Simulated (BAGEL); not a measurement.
**B3LYP/6-31G(d) (density fitting with qzvpp-jkfit, spherical functions) run of C4H4S (SMILES C#CCC=S)**

Aim: the energy change on altering one bond length of C4H4S at B3LYP/6-31G* (density fitting with qzvpp-jkfit, spherical functions), from 2 runs. 

The calculation is run with BAGEL 1.2.2.

3 further runs of the same task are left out: 3 set aside as unsound or not needed.

## Step 1: Starting point

C4H4S has 9 atoms, charge 0, and is taken as a singlet. As SMILES, `C#CCC=S`. The coordinates come from a GFN2-xTB relaxation. This is one conformer, not always the lowest.

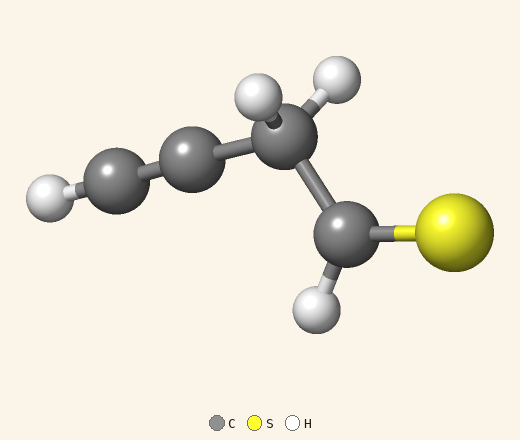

The structure, seen from a chosen angle (carbon grey, sulfur yellow, hydrogen white).

## Step 2: The energy at B3LYP/6-31G(d) (density fitting with qzvpp-jkfit, spherical functions)

input.json reads:

```json
{ "bagel" : [

{
  "title" : "molecule",
  "basis" : "6-31gs.json",
  "df_basis" : "qzvpp-jkfit",
  "angstrom" : true,
  "geometry" : [
    { "atom" : "C", "xyz" : [   -0.500560,   -0.417210,    2.097200 ] },
    { "atom" : "C", "xyz" : [   -0.041050,   -0.024850,    1.064640 ] },
    { "atom" : "C", "xyz" : [    0.487860,    0.427420,   -0.203920 ] },
    { "atom" : "C", "xyz" : [   -0.198870,   -0.191540,   -1.373830 ] },
    { "atom" : "S", "xyz" : [    0.167650,    0.144150,   -2.910240 ] },
    { "atom" : "H", "xyz" : [   -0.889990,   -0.749930,    3.012420 ] },
    { "atom" : "H", "xyz" : [    0.402650,    1.518340,   -0.273810 ] },
    { "atom" : "H", "xyz" : [    1.559480,    0.200100,   -0.258160 ] },
    { "atom" : "H", "xyz" : [   -0.987170,   -0.906480,   -1.154290 ] }
  ]
},
{ "title" : "ks", "xc_func" : "b3lyp", "charge" : 0 },
{ "title" : "print", "file" : "orbitals.molden", "orbitals" : true }

]}
```

The basis set 6-31G* is read from a file made from the Basis Set Exchange's data (not shown).

Command:

```
BAGEL_NUM_THREADS=1 BAGEL input.json > input.out
```

What it wrote:

```text
* using 1 threads per process

  ===============================================================
  ===============================================================

  *** Geometry ***

  { "atom" : "C", "xyz" : [     -0.945921,     -0.788413,      3.963134 ] },
  { "atom" : "C", "xyz" : [     -0.077573,     -0.046960,      2.011878 ] },
  { "atom" : "C", "xyz" : [      0.921922,      0.807707,     -0.385353 ] },
  { "atom" : "C", "xyz" : [     -0.375810,     -0.361958,     -2.596162 ] },
  { "atom" : "S", "xyz" : [      0.316813,      0.272404,     -5.499557 ] },
  { "atom" : "H", "xyz" : [     -1.681837,     -1.417162,      5.692649 ] },
  { "atom" : "H", "xyz" : [      0.760898,      2.869247,     -0.517426 ] },
  { "atom" : "H", "xyz" : [      2.946990,      0.378134,     -0.487852 ] },
  { "atom" : "H", "xyz" : [     -1.865481,     -1.712999,     -2.181292 ] },

  Number of auxiliary basis functions:      500

  Since a DF basis is specified, we compute 2- and 3-index integrals:
    o Being stored without compression. Storage requirement is 0.027 GB

  Number of basis functions:       82
  Number of electrons      :       44

    * METHOD: MOLECULE                             0.26

  *** Kohn-Sham DFT ***

    * Removing 16978 points whose weight is below 1.00e-10
    * Grid points: 117176

  === Nuclear Repulsion ===
   173.1395363272

       - DIIS with orbital gradients will be used.

  === KS iteration (b3lyp / 6-31gs.json) ===
      0       -508.02597482          0.15303972           0.39
      1       -458.54107156          0.18782935           0.37
      2       -444.21866103          0.21856752           0.37
      3       -513.46639384          0.15997870           0.37
      4       -540.44238261          0.10434028           0.37
      5       -526.48721783          0.14802693           0.36
      6       -539.92388161          0.08766638           0.36
      7       -552.70491374          0.01892544           0.37
      8       -552.68810009          0.02294077           0.37
      9       -552.88639085          0.00721378           0.37
     10       -552.91128718          0.00091634           0.37
     11       -552.91140918          0.00057246           0.38
     12       -552.91159416          0.00034744           0.37
     13       -552.91164935          0.00017026           0.38
     14       -552.91166395          0.00002256           0.37
     15       -552.91166415          0.00000808           0.37
     16       -552.91166417          0.00000480           0.38
     17       -552.91166418          0.00000076           0.38
     18       -552.91166418          0.00000026           0.38
     19       -552.91166418          0.00000021           0.38
     20       -552.91166418          0.00000003           0.38
     21       -552.91166418          0.00000001           0.38
    * SCF iteration converged.

    * Permanent dipole moment:
           (    0.031591,     0.035953,    -0.781198) a.u.

    * METHOD: KS                                   8.89

    * METHOD: PRINT                                0.02

  ===============================================================
```

Wall time 9.3 s (1 thread of Arm Neoverse V1, shared host); peak memory 0.46 GiB.

## Step 3: The distorted shape at the same level

input.json reads:

```json
{ "bagel": [

{
  "title": "molecule",
  "basis": "6-31gs.json",
  "df_basis": "qzvpp-jkfit",
  "angstrom": true,
  "geometry": [
    { "atom": "C", "xyz": [   -0.033231,   -0.017935,    0.998905 ] },
    { "atom": "C", "xyz": [    0.426279,    0.374425,   -0.033655 ] },
    { "atom": "C", "xyz": [    0.955189,    0.826695,   -1.302215 ] },
    { "atom": "C", "xyz": [    0.268459,    0.207735,   -2.472125 ] },
    { "atom": "S", "xyz": [    0.634979,    0.543425,   -4.008535 ] },
    { "atom": "H", "xyz": [   -0.889990,   -0.749930,    3.012420 ] },
    { "atom": "H", "xyz": [    0.869979,    1.917615,   -1.372105 ] },
    { "atom": "H", "xyz": [    2.026809,    0.599375,   -1.356455 ] },
    { "atom": "H", "xyz": [   -0.519841,   -0.507205,   -2.252585 ] }
  ]
},
{
  "title": "ks",
  "xc_func": "b3lyp"
},
{
  "title": "print",
  "file": "orbitals.molden",
  "orbitals": true
}

]}
```

The basis set 6-31G* is read from a file made from the Basis Set Exchange's data (not shown).

Command:

```
BAGEL_NUM_THREADS=1 BAGEL input.json > input.out
```

What it wrote:

```text
* using 1 threads per process

  ===============================================================
  ===============================================================

  *** Geometry ***

  { "atom" : "C", "xyz" : [     -0.062797,     -0.033892,      1.887657 ] },
  { "atom" : "C", "xyz" : [      0.805551,      0.707561,     -0.063599 ] },
  { "atom" : "C", "xyz" : [      1.805046,      1.562227,     -2.460830 ] },
  { "atom" : "C", "xyz" : [      0.507314,      0.392562,     -4.671639 ] },
  { "atom" : "S", "xyz" : [      1.199936,      1.026924,     -7.575033 ] },
  { "atom" : "H", "xyz" : [     -1.681837,     -1.417162,      5.692649 ] },
  { "atom" : "H", "xyz" : [      1.644022,      3.623767,     -2.592903 ] },
  { "atom" : "H", "xyz" : [      3.830114,      1.132655,     -2.563328 ] },
  { "atom" : "H", "xyz" : [     -0.982357,     -0.958479,     -4.256769 ] },

  Number of auxiliary basis functions:      500

  Since a DF basis is specified, we compute 2- and 3-index integrals:
    o Being stored without compression. Storage requirement is 0.027 GB

  Number of basis functions:       82
  Number of electrons      :       44

    * METHOD: MOLECULE                             0.27

  *** Kohn-Sham DFT ***

    * Removing 16087 points whose weight is below 1.00e-10
    * Grid points: 118067

  === Nuclear Repulsion ===
   170.2943976360

       - DIIS with orbital gradients will be used.

  === KS iteration (b3lyp / 6-31gs.json) ===
      0       -508.47023873          0.14507437           0.39
      1       -469.81384358          0.16832300           0.37
      2       -453.29654782          0.17690420           0.37
      3       -520.38831942          0.17793445           0.37
      4       -546.82966962          0.07537249           0.37
      5       -538.88817114          0.09218192           0.38
      6       -552.24402868          0.02588248           0.38
      7       -550.68826492          0.03722989           0.37
      8       -552.58886714          0.01684906           0.37
      9       -551.19698228          0.03117364           0.37
     10       -552.69244574          0.00398936           0.38
     11       -552.68703672          0.00502795           0.38
     12       -552.69737425          0.00277082           0.37
     13       -552.70279897          0.00083283           0.37
     14       -552.70311840          0.00053997           0.37
     15       -552.70276545          0.00096796           0.38
     16       -552.70332942          0.00012834           0.38
     17       -552.70333461          0.00008030           0.37
     18       -552.70333641          0.00005317           0.38
     19       -552.70333816          0.00001094           0.38
     20       -552.70333826          0.00000258           0.38
     21       -552.70333826          0.00000074           0.38
     22       -552.70333826          0.00000035           0.38
     23       -552.70333826          0.00000012           0.38
     24       -552.70333826          0.00000008           0.37
     25       -552.70333826          0.00000004           0.37
     26       -552.70333826          0.00000002           0.37
     27       -552.70333826          0.00000000           0.38
    * SCF iteration converged.

    * Permanent dipole moment:
           (    0.134266,     0.124095,    -0.971803) a.u.

    * METHOD: KS                                  11.18

    * METHOD: PRINT                                0.02

  ===============================================================
```

Wall time 12 s (1 thread of Arm Neoverse V1, shared host); peak memory 0.46 GiB.

## Step 4: Summary of results

Level: B3LYP/6-31G* (density fitting with qzvpp-jkfit, spherical functions).

| quantity | value |
| --- | --- |
| first shape: total energy | -552.91166 Eh |
| first shape: dipole moment | 1.99 D |
| first shape: HOMO energy | -6.31 eV |
| first shape: LUMO energy | -2.44 eV |
| first shape: HOMO–LUMO gap | 3.87 eV |
| distorted shape: total energy | -552.70334 Eh |
| distorted shape: dipole moment | 2.51 D |
| distorted shape: HOMO energy | -6.31 eV |
| distorted shape: LUMO energy | -5.06 eV |
| distorted shape: HOMO–LUMO gap | 1.25 eV |
| energy change with the C1–H6 bond stretched from 1.049 to 2.307 Å | 5.669 eV |

One bond (distorted shape) is far stretched, which a spin-restricted single reference describes badly; a broken-symmetry solution may lie lower. With the C1–H6 bond stretched from 1.049 to 2.307 Å the energy rises by 5.67 eV (547 kJ/mol). The first shape isn't relaxed at this level, so the change isn't measured from a minimum. A restricted reference can't describe the breaking bond well at this length.
